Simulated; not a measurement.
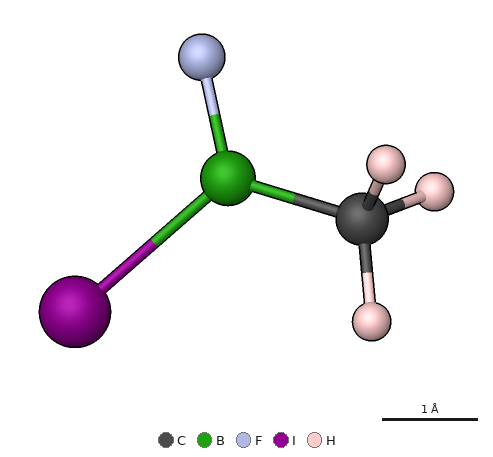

CH₃BFI, before the relaxation. Style: ball-and-stick. Shown from a free direction.

The start comes from PBE-D4/def2-SVP.

Method: RKS PBE0-D4/def2-TZVP.

Input
```yaml
crystal:
  periodic: [false, false, false]
  atoms:
    - {symbol: C, position_ang: [0.054432, 0.758802, -0.018279]}
    - {symbol: B, position_ang: [0.082031, -0.797108, 0.112992]}
    - {symbol: F, position_ang: [0.920527, -1.399381, 0.951646]}
    - {symbol: I, position_ang: [-1.217358, -2.096096, -1.028205]}
    - {symbol: H, position_ang: [-0.660414, 1.141027, -0.767657]}
    - {symbol: H, position_ang: [-0.192443, 1.200782, 0.972152]}
    - {symbol: H, position_ang: [1.074425, 1.123974, -0.268350]}
basis:
  gaussian: {orbitals: def2-TZVP}
hamiltonian: {xc: pbe0, dispersion: d4}
relax: {f_tol: 0.005, max_steps: 150}
```

Launched with:
```bash
dft run in.yaml --threads 2 --pin off --events-out ev --progress --plain --max-ram 32768MiB --backend cpu
```

Q: Predict the outcome.

A: H6 moves most after the best rigid fit: 0.59 Å. Largest moves by element: H 0.59 Å, F 0.57 Å, I 0.56 Å, B 0.09 Å, C 0.04 Å. Some distances before and after: C1–H6 1.112 → 1.095 Å, B2–F3 1.330 → 1.315 Å, B2–I4 2.163 → 2.149 Å, C1–H5 1.104 → 1.093 Å. Bond angles that change, for instance: B2–C1–H5 114.4° → 110.7°, H5–C1–H6 108.9° → 105.9°, H6–C1–H7 105.9° → 108.8°. Among other motions, groups turn about C1–B2 by about 55°. Over 34 accepted moves (44 points after the start) the energy falls by 2.46 kJ/mol. The largest force component goes from 0.47 to 0.0048 eV/Å. The line search rejected the trial steps at points 6, 8, 9, 16, 18, 19, 26, 27 and more of the run, counted from 0. The forces were under the threshold at step 5 (counted from 0), but the run went on from there.

Final geometry:

```xyz
7

C     0.0810    0.7546    0.0070
B     0.1519   -0.7945    0.0503
F     1.2206   -1.4391    0.4650
I    -1.5098   -2.0144   -0.5562
H    -0.2126    1.1007   -0.9875
H    -0.6992    1.1073    0.6892
H     1.0293    1.2175    0.2864
```

The end point in the same view:

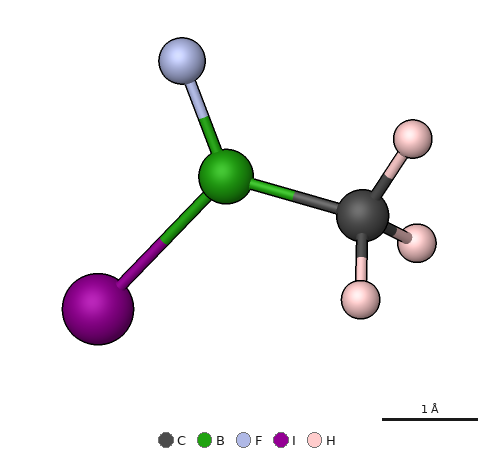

Time and hardware: the PBE0-D4/def2-TZVP relaxation behind this (7 atoms in its input) took 2.2 min of wall time on 2 threads (processor not recorded). The program was a development build.
